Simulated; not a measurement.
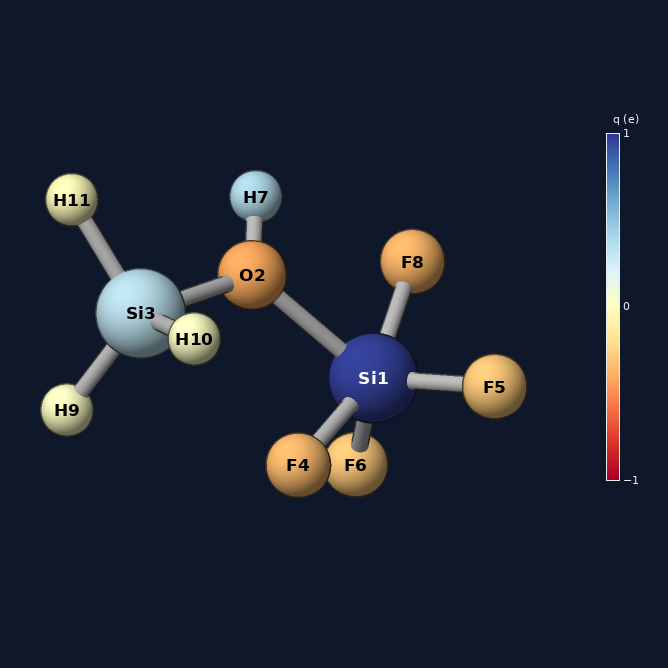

Atoms are coloured by their Mulliken charges. The computed structure is the end point of a PBE0-D4/def2-TZVP optimisation. Method: RKS PBE0-D4/def2-TZVP.

List the Mulliken charges.

```tsv
atom	value (e)
Si1	0.95
O2	−0.41
Si3	0.33
F4	−0.34
F5	−0.29
F6	−0.29
H7	0.37
F8	−0.36
H9	0.02
H10	0.02
H11	−0.02
```

Mulliken values depend strongly on the basis set and can even reverse the polarity of a bond.

Time and hardware: the PBE0-D4/def2-TZVP run behind this (11 atoms in its input) took 16 s (wall time) on one NVIDIA H100 GPU, with 4 threads of AMD EPYC 7R13. The host and GPU were shared, and the program was a development build.
